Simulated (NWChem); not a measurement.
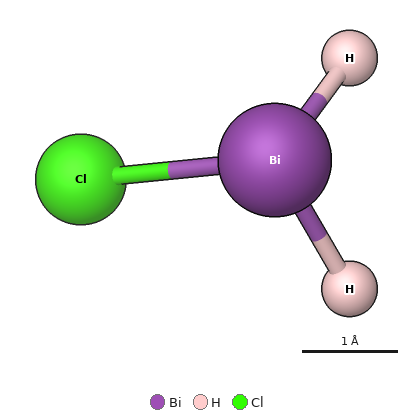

The structure as given in the input (ball-and-stick view, seen at a tilt). Sticks mark near contacts.

**Energy and gradient calculation, with input and output: BiH2Cl**

BiH2Cl, computed with MP2/def2-SVP, RHF, core potentials def2-SVP (NWChem 7.3.0).

The geometry comes from this level: GFN2-xTB.

### The input
```python
from ase import Atoms
from ase.calculators.nwchem import NWChem

molecule = Atoms(['Bi', 'H', 'H', 'Cl'], positions=[
    [0.073780, 0.140840, 0.857770],
    [1.514100, 0.135430, -0.172530],
    [-0.588940, 1.398780, -0.196480],
    [-0.998940, -1.675050, -0.488760],
])

calc = NWChem(
    label='mol',
    theory='mp2',
    memory='2200 mb',
    basis='def2-SVP',
    basispar='spherical bse',
    scf={'nopen': '0', 'rhf': None, 'thresh': '1e-08', 'maxiter': '80'},
    mp2={'freeze': 'core 9', 'tight': None},
    **{'ecp bse': {'Bi library': 'def2-SVP'}},
)
molecule.calc = calc

forces = molecule.get_forces()
print("Total energy (eV):", round(molecule.get_potential_energy(), 6))
print("forces (eV/A):")
for s, f in zip(molecule.symbols, forces):
    print(f"{s:2s} {f[0]:10.5f} {f[1]:10.5f} {f[2]:10.5f}")
```

### File mol.nwi
```
title "mol"

permanent_dir mol

scratch_dir mol

start mol

geometry units angstrom nocenter noautosym noautoz
  Bi 7.3779999999999998e-02 1.4083999999999999e-01 8.5777000000000003e-01
  H  1.5141000000000000e+00 1.3542999999999999e-01 -1.7252999999999999e-01
  H  -5.8894000000000002e-01 1.3987799999999999e+00 -1.9647999999999999e-01
  Cl -9.9894000000000005e-01 -1.6750499999999999e+00 -4.8875999999999997e-01
end

memory 2200 mb

basis spherical bse noprint
   * library def2-SVP
end

scf
  nopen 0
  rhf
  thresh 1e-08
  maxiter 80
end
mp2
  freeze core 9
  tight
end
ecp bse
  Bi library def2-SVP
end

task mp2 gradient
```

Launched with:
```bash
export ASE_NWCHEM_COMMAND="nwchem PREFIX.nwi > PREFIX.nwo"
python run.py
```

### What the program printed
```
Total energy (eV): -18349.415862
forces (eV/A):
Bi   -0.17566   -0.31805   -0.27305
H     0.18646    0.00833    0.03245
H    -0.08685    0.17519    0.02036
Cl    0.07605    0.13452    0.22024
```

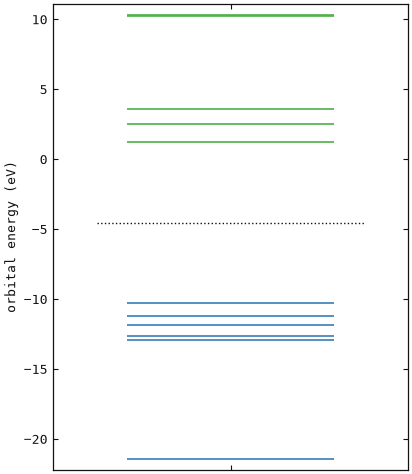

Orbital energies near the frontier (SCF reference); the dotted line parts filled from empty levels, and levels within 0.02 eV of each other stand side by side. Highest filled −10.30 eV, lowest empty 1.21 eV, 11.51 eV apart.

### Results in brief

| quantity | value |
| --- | --- |
| outcome | converged |
| total energy | −674.328601 hartree |
| SCF energy | −674.074729 hartree |
| correlation energy | −0.253872 hartree |
| basis functions | 54 |
| largest force | 0.454 eV/Å |
| HOMO of the SCF reference | −10.30 eV |
| LUMO of the SCF reference | 1.21 eV |
| hardware | 1 thread of Intel Xeon (Granite Rapids), 16 GiB of memory available, shared host |
| wall time | 13 s |
| peak memory | 0.13 GiB |
